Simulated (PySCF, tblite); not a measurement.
# C₄H₉NO: Lewis adducts

Aim: compute the Lewis adducts of C₄H₉NO (`CC(=O)N(C)C`).

Programs: tblite 0.8.0 and PySCF 2.14.0, with routines of our own; each step states its level. All values are computed. Atoms count from 0.

### 1 The starting structure

15 atoms, charge 0, multiplicity 1; geometry from: start built from the parent or by distance geometry.

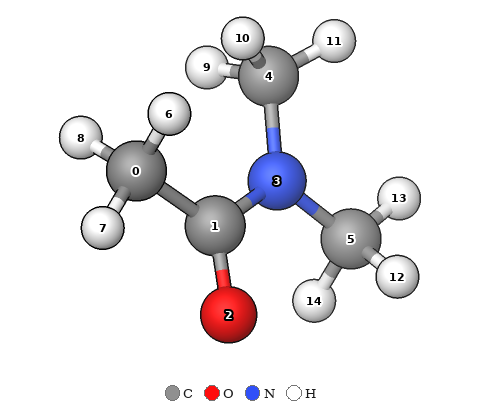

The starting geometry (carbon grey, oxygen red, nitrogen blue, hydrogen white).

### 2 Relaxing the molecule with GFN2-xTB

The job: settings as JSON, then the geometry in Å.

```
{"job": {"kind": "relax", "xc": "GFN2-xTB", "basis": "xTB"}, "charge": 0, "multiplicity": 1}
C      1.961600    -0.498000    -0.348900
C      0.838400     0.519400    -0.322100
O      1.109200     1.712200    -0.598800
N     -0.491200     0.203300     0.051200
C     -0.869300    -1.155700     0.443600
C     -1.481500     1.245700     0.070000
H      2.154700    -0.887300     0.661300
H      2.864700     0.089400    -0.674000
H      1.764900    -1.334600    -1.035500
H     -1.037100    -1.744200    -0.488100
H      0.023900    -1.623900     0.911800
H     -1.738500    -1.245400     1.092900
H     -1.097500     2.102200     0.710000
H     -2.449700     0.948200     0.441700
H     -1.561500     1.684700    -0.959000
```

Run with:

```console
> OMP_NUM_THREADS=1 python redox_run.py task.json out
```

One launch serves the whole session: the jobs run in the order shown.

Log:

```text
step      E/eV     max force
  0    -547.96656    2.642
  1    -548.14182    2.342
  2    -548.20531    0.854
  3    -548.24715    0.610
  4    -548.29163    0.365
  5    -548.30135    0.315
  6    -548.32322    0.275
  7    -548.33005    0.262
  8    -548.33845    0.220
  9    -548.34477    0.211
 10    -548.34971    0.138
 11    -548.35170    0.109
 12    -548.35295    0.088
 13    -548.35441    0.126
 14    -548.35586    0.113
 15    -548.35675    0.070
 16    -548.35722    0.063
 17    -548.35769    0.065
 18    -548.35837    0.085
 19    -548.35918    0.083
 20    -548.35984    0.060
 21    -548.36029    0.060
 22    -548.36067    0.063
 23    -548.36104    0.055
 24    -548.36136    0.045
 25    -548.36159    0.037
 26    -548.36176    0.034
 27    -548.36189    0.026
 28    -548.36198    0.022
 29    -548.36205    0.022
 30    -548.36211    0.025
 31    -548.36220    0.036
 32    -548.36232    0.041
 33    -548.36248    0.040
 34    -548.36267    0.037
 35    -548.36291    0.043
 36    -548.36321    0.043
 37    -548.36350    0.040
 38    -548.36371    0.034
 39    -548.36387    0.033
 40    -548.36407    0.042
 41    -548.36438    0.064
 42    -548.36478    0.067
 43    -548.36520    0.056
 44    -548.36563    0.063
 45    -548.36617    0.065
 46    -548.36694    0.091
 47    -548.36788    0.095
 48    -548.36882    0.082
 49    -548.36955    0.100
 50    -548.36930    0.198
 51    -548.37144    0.121
 52    -548.37280    0.075
 53    -548.37475    0.182
 54    -548.37675    0.109
 55    -548.37897    0.091
 56    -548.38129    0.165
 57    -548.38221    0.108
 58    -548.38394    0.115
 59    -548.38619    0.267
 60    -548.38899    0.141
 61    -548.39069    0.116
 62    -548.39241    0.381
 63    -548.39634    0.100
 64    -548.39812    0.099
 65    -548.39289    0.610
 66    -548.40528    0.107
 67    -548.40803    0.110
 68    -548.39934    0.567
 69    -548.41194    0.099
 70    -548.41349    0.093
 71    -548.41518    0.164
 72    -548.41629    0.076
 73    -548.41714    0.063
 74    -548.41825    0.062
 75    -548.41860    0.046
 76    -548.41891    0.044
 77    -548.41928    0.043
 78    -548.41978    0.052
 79    -548.42040    0.066
 80    -548.42129    0.072
 81    -548.42210    0.054
 82    -548.42260    0.041
 83    -548.42289    0.037
 84    -548.42310    0.030
 85    -548.42328    0.031
 86    -548.42340    0.024
 87    -548.42347    0.021
 88    -548.42354    0.023
 89    -548.42363    0.028
 90    -548.42373    0.029
 91    -548.42383    0.022
 92    -548.42391    0.024
 93    -548.42402    0.028
 94    -548.42420    0.035
 95    -548.42442    0.042
 96    -548.42465    0.040
 97    -548.42484    0.028
 98    -548.42499    0.025
 99    -548.42510    0.024
100    -548.42518    0.025
101    -548.42523    0.017
102    -548.42525    0.015
103    -548.42527    0.013
104    -548.42529    0.013
105    -548.42531    0.015
106    -548.42532    0.008
```

Step by step: (not every step is listed)

```
step  energy from step 0 (eV)  largest force (eV/Å)
   0                   0.0000                2.6421
   1                  -0.1753                2.3421
   2                  -0.2388                0.8545
   3                  -0.2806                0.6103
   4                  -0.3251                0.3651
   5                  -0.3348                0.3151
   6                  -0.3567                0.2753
   7                  -0.3635                0.2620
   8                  -0.3719                0.2204
  17                  -0.3911                0.0647
  26                  -0.3952                0.0336
  35                  -0.3964                0.0427
  44                  -0.3991                0.0625
  53                  -0.4082                0.1816
  62                  -0.4259                0.3805
  71                  -0.4486                0.1638
  80                  -0.4547                0.0720
  89                  -0.4571                0.0279
  98                  -0.4584                0.0253
 101                  -0.4587                0.0170
 102                  -0.4587                0.0150
 103                  -0.4587                0.0135
 104                  -0.4587                0.0125
 105                  -0.4588                0.0152
 106                  -0.4588                0.0077
```

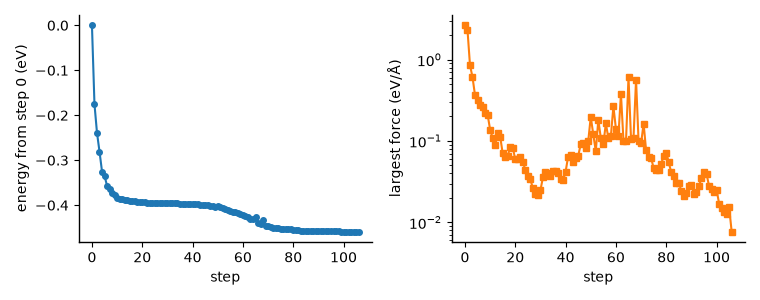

Energy and force, step by step.

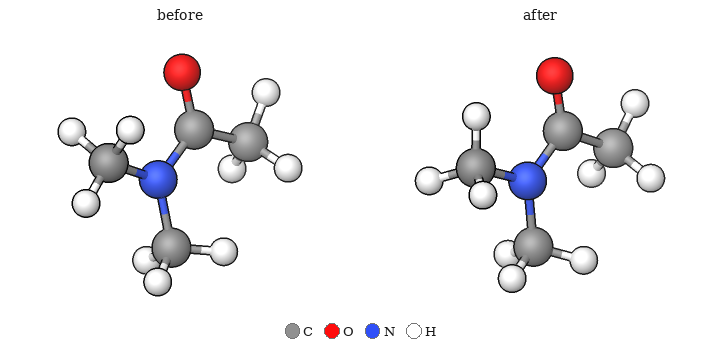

The geometry before (left) and after (right).

Close pairs (by a distance rule), those that changed most:

```
  bond  before (Å)  after (Å)  change (Å)
 C1–N3       1.417      1.357      -0.060
C5–H12       1.136      1.088      -0.048
 C0–H7       1.125      1.087      -0.039
 C1–O2       1.254      1.216      -0.038
C5–H14       1.122      1.093      -0.029
C4–H10       1.112      1.089      -0.023
 N3–C4       1.464      1.442      -0.022
 C4–H9       1.115      1.096      -0.019
```

The end geometry stands in the next job.

### 3 Infrared spectrum with GFN2-xTB

The job: settings as JSON, then the geometry in Å.

```
{"job": {"kind": "ir", "xc": "GFN2-xTB", "basis": "xTB"}, "charge": 0, "multiplicity": 1}
C      1.914613    -0.473516    -0.264529
C      0.880149     0.629057    -0.188114
O      1.169487     1.797888    -0.359304
N     -0.388356     0.237375     0.091694
C     -0.796320    -1.137132     0.247995
C     -1.445906     1.222497     0.096789
H      2.045537    -0.942639     0.708566
H      2.858769    -0.030096    -0.568752
H      1.622353    -1.231374    -0.987438
H     -0.924653    -1.633027    -0.720385
H     -0.071205    -1.699070     0.834450
H     -1.750011    -1.160113     0.773672
H     -0.993266     2.198467    -0.067766
H     -1.963678     1.219991     1.058485
H     -2.166340     1.017671    -0.699186
```

Log:

```text
mode    cm-1     km/mol
  1      71.3      1.01
  2     122.8      3.74
  3     162.5      0.77
  4     202.4      1.81
  5     226.2      3.76
  6     304.0      5.39
  7     396.5      4.42
  8     449.1      4.95
  9     551.2     15.68
 10     583.1      8.61
 11     773.6      2.22
 12     982.3      5.28
 13     997.4     25.68
 14    1025.2     13.30
 15    1051.6      4.16
 16    1091.8      1.33
 17    1116.9      2.81
 18    1161.7    132.35
 19    1276.1     22.06
 20    1371.8     12.39
 21    1386.3     64.29
 22    1396.7     52.60
 23    1428.1     44.02
 24    1458.2     18.13
 25    1466.2      9.21
 26    1473.8      9.91
 27    1481.0      8.75
 28    1488.7      4.26
 29    1493.0     19.99
 30    1724.8    558.81
 31    2928.5     39.95
 32    2955.9     41.42
 33    2975.5     43.85
 34    3016.0     12.89
 35    3020.2     33.77
 36    3020.7     10.47
 37    3030.8     16.28
 38    3038.0      4.77
 39    3062.1      9.51
ZPE 333.532  H(298)-E 356.328  G(298)-E 251.684 kJ/mol  S 350.98 J/(mol K)
```

Which atoms move in the most intense modes:

```
cm⁻¹  km/mol                                  atoms
1162   132.3                                C1 35 %
1386    64.3   H12 26 %, N3 18 %, C5 13 %, H14 11 %
1397    52.6  H13 15 %, H14 14 %, N3 13 %, H12 12 %
1428    44.0   H11 23 %, H9 20 %, H10 19 %, N3 12 %
1725   558.8                       C1 64 %, O2 33 %
2928    40.0                                H9 92 %
2956    41.4                     H14 66 %, H13 26 %
2976    43.9                     H13 68 %, H14 28 %
```

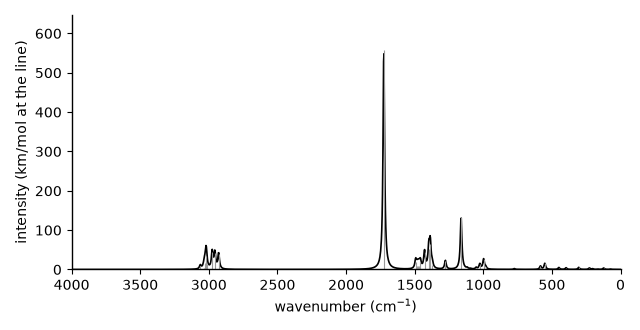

The infrared spectrum from these modes, unscaled. Lines are broadened to a width of 14 cm⁻¹ (Lorentzian).

### 4 Geometry optimisation at PBE0-D3(BJ)/ma-def2-SVP

Settings changed since step 3:

```diff
@@ -1,2 +1,2 @@
-{"job": {"kind": "ir", "xc": "GFN2-xTB", "basis": "xTB"}, "charge": 0, "multiplicity": 1}
+{"job": {"xc": "PBE0", "basis": "ma-def2-SVP", "d3": "d3bj", "grid": 1, "kind": "geom"}, "charge": 0, "multiplicity": 1}
 C      1.914613    -0.473516    -0.264529
```

Log:

```text
step   0  E = -287.30536974  max force = 0.012382
step   1  E = -287.30648741  max force = 0.002222
step   2  E = -287.30656711  max force = 0.000371
step   3  E = -287.30667634  max force = 0.002397
step   4  E = -287.30672726  max force = 0.001703
step   5  E = -287.30677821  max force = 0.000186
step   6  E = -287.30679680  max force = 0.000873
step   7  E = -287.30676026  max force = 0.001738
step   8  E = -287.30679296  max force = 0.001411
step   9  E = -287.30681507  max force = 0.000492
step  10  E = -287.30681438  max force = 0.000194
optimisation converged
```

It took 87 s on 1 thread of Arm Neoverse V2, shared host; peak memory 0.59 GiB.

The steps of the relaxation:

```
step  energy from step 0 (eV)  largest force component (eV/Å)
   0                   0.0000                          0.6367
   1                  -0.0304                          0.1143
   2                  -0.0326                          0.0191
   3                  -0.0356                          0.1233
   4                  -0.0369                          0.0876
   5                  -0.0383                          0.0096
   6                  -0.0388                          0.0449
   7                  -0.0378                          0.0894
   8                  -0.0387                          0.0726
   9                  -0.0393                          0.0253
  10                  -0.0393                          0.0100
```

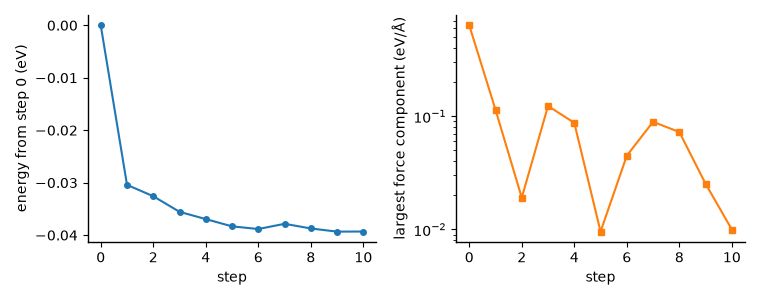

Energy and force, step by step.

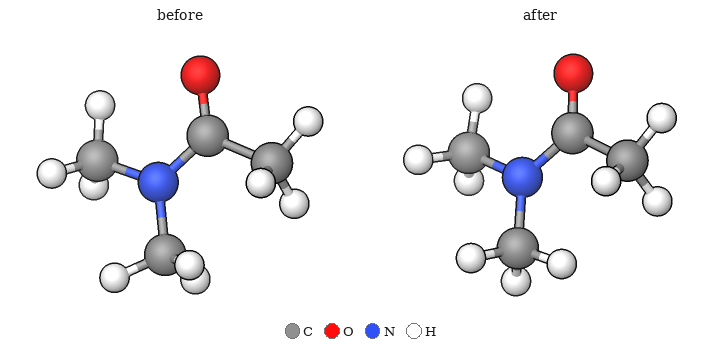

Before and after, at one scale.

Distances of close pairs at the start and the end, largest changes first:

```
  bond  before (Å)  after (Å)  change (Å)
C4–H11       1.089      1.105      +0.016
 C0–H8       1.087      1.101      +0.013
 C1–N3       1.357      1.370      +0.013
 C0–H6       1.088      1.100      +0.012
C5–H13       1.092      1.104      +0.011
C5–H14       1.093      1.104      +0.011
 C0–H7       1.087      1.096      +0.009
 C4–H9       1.096      1.104      +0.008
```

The end geometry stands in the next job.

```
                         at the end point                value
rotational constants (GHz, main isotopes)  4.945, 3.423, 2.104
                        dipole moment (D)                 4.03
```

### 5 Harmonic vibrations (C₄H₉NO): PBE0-D3(BJ)/ma-def2-SVP

The job: settings as JSON, then the geometry in Å.

```
{"job": {"xc": "PBE0", "basis": "ma-def2-SVP", "d3": "d3bj", "grid": 2, "kind": "hessian"}, "charge": 0, "multiplicity": 1}
C      1.945356    -0.536775     0.029885
C      0.923250     0.551279    -0.221214
O      1.276325     1.667476    -0.565587
N     -0.398081     0.233407    -0.049664
C     -0.894810    -1.056110     0.353587
C     -1.400219     1.248049    -0.267913
H      1.889155    -0.929370     1.056238
H      2.935610    -0.095176    -0.127566
H      1.820502    -1.381181    -0.665101
H     -1.623592    -1.437867    -0.382555
H     -0.087247    -1.789662     0.436744
H     -1.406183    -0.996733     1.331198
H     -0.900296     2.183845    -0.542006
H     -1.997063     1.408523     0.646343
H     -2.086772     0.952709    -1.079994
```

Log:

```text
coarse grid: 12072 points
cycle   1  E = -287.1270181795  dE =  6.911e-01  |g| = 7.973e-01  |ddm| = 4.133e+00
cycle   2  E = -286.5979830675  dE =  5.290e-01  |g| = 1.792e+00  |ddm| = 7.759e+00
cycle   3  E = -287.2576480811  dE = -6.597e-01  |g| = 1.510e-01  |ddm| = 6.783e+00
cycle   4  E = -287.2621093596  dE = -4.461e-03  |g| = 7.607e-02  |ddm| = 2.401e-01
cycle   5  E = -287.2633823388  dE = -1.273e-03  |g| = 1.889e-02  |ddm| = 9.968e-02
cycle   6  E = -287.2634558409  dE = -7.350e-05  |g| = 4.805e-03  |ddm| = 2.034e-02
cycle   7  E = -287.2634606304  dE = -4.790e-06  |g| = 8.875e-04  |ddm| = 7.851e-03
final grid: 115384 points
cycle   8  E = -287.3068291523  dE = -1.507e-05  |g| = 1.177e-02  |ddm| = 5.188e-02
cycle   9  E = -287.3067516840  dE =  7.747e-05  |g| = 2.283e-02  |ddm| = 4.990e-02
cycle  10  E = -287.3068580001  dE = -1.063e-04  |g| = 2.381e-03  |ddm| = 3.798e-02
cycle  11  E = -287.3068592710  dE = -1.271e-06  |g| = 1.340e-04  |ddm| = 3.040e-03
cycle  12  E = -287.3068592748  dE = -3.806e-09  |g| = 6.164e-05  |ddm| = 4.553e-04
cycle  13  E = -287.3068592756  dE = -7.407e-10  |g| = 2.526e-05  |ddm| = 1.019e-04
cycle  14  E = -287.3068592757  dE = -1.371e-10  |g| = 4.585e-06  |ddm| = 3.405e-05
cycle  15  E = -287.3068592757  dE = -5.343e-12  |g| = 1.610e-06  |ddm| = 7.725e-06
converged SCF energy = -287.3068592757

mode    cm-1
  1      53.6
  2      96.5
  3     143.7
  4     174.6
  5     262.8
  6     323.0
  7     403.4
  8     473.4
  9     600.0
 10     605.4
 11     761.1
 12     978.5
 13    1027.7
 14    1036.7
 15    1073.5
 16    1113.0
 17    1165.5
 18    1204.8
 19    1329.7
 20    1366.5
 21    1408.7
 22    1433.5
 23    1441.4
 24    1449.2
 25    1460.2
 26    1468.6
 27    1476.3
 28    1478.4
 29    1544.3
 30    1789.4
 31    3028.4
 32    3035.3
 33    3067.7
 34    3094.0
 35    3107.2
 36    3158.5
 37    3199.3
 38    3205.1
 39    3209.7
ZPE 342.424  H(298)-E 365.225  G(298)-E 260.207 kJ/mol  S 352.23 J/(mol K)
```

Run time: 9.4 min. Hardware: 1 thread of Arm Neoverse V2, shared host; peak memory 2.1 GiB.

Zero-point energy 342.42 kJ/mol (xTB gave 333.53).

### 6 Single point (C₄H₉NO): wB97X-D3(BJ)/ma-def2-TZVP

Geometry: PBE0-D3(BJ)/ma-def2-SVP.

Settings changed since step 5:

```diff
@@ -1,2 +1,2 @@
-{"job": {"xc": "PBE0", "basis": "ma-def2-SVP", "d3": "d3bj", "grid": 2, "kind": "hessian"}, "charge": 0, "multiplicity": 1}
+{"job": {"kind": "sp", "xc": "wB97X", "basis": "ma-def2-TZVP", "d3": "d3bj", "grid": 2}, "charge": 0, "multiplicity": 1}
 C      1.945356    -0.536775     0.029885
```

Log:

```text
coarse grid: 12072 points
cycle   1  E = -287.9163408597  dE =  9.779e-01  |g| = 8.737e-01  |ddm| = 2.655e+00
cycle   2  E = -287.7609728558  dE =  1.554e-01  |g| = 1.329e+00  |ddm| = 2.095e+00
cycle   3  E = -288.0722168485  dE = -3.112e-01  |g| = 6.224e-02  |ddm| = 1.346e+00
cycle   4  E = -288.0729540777  dE = -7.372e-04  |g| = 4.431e-02  |ddm| = 8.448e-02
cycle   5  E = -288.0733393405  dE = -3.853e-04  |g| = 8.238e-03  |ddm| = 3.638e-02
cycle   6  E = -288.0733656297  dE = -2.629e-05  |g| = 3.644e-03  |ddm| = 1.689e-02
cycle   7  E = -288.0733709780  dE = -5.348e-06  |g| = 1.206e-03  |ddm| = 8.277e-03
final grid: 115384 points
cycle   8  E = -288.0593731048  dE = -5.208e-05  |g| = 5.174e-03  |ddm| = 5.812e-02
cycle   9  E = -288.0593716815  dE =  1.423e-06  |g| = 6.244e-03  |ddm| = 8.235e-03
cycle  10  E = -288.0593782316  dE = -6.550e-06  |g| = 6.601e-04  |ddm| = 4.404e-03
cycle  11  E = -288.0593783281  dE = -9.645e-08  |g| = 2.878e-04  |ddm| = 8.226e-04
cycle  12  E = -288.0593783513  dE = -2.326e-08  |g| = 6.657e-05  |ddm| = 3.810e-04
cycle  13  E = -288.0593783536  dE = -2.249e-09  |g| = 4.191e-05  |ddm| = 1.477e-04
converged SCF energy = -288.0593783536
```

It took 19 s on 1 thread of Arm Neoverse V2, shared host; peak memory 1.1 GiB.

(Part 1 of 3 ends here.)
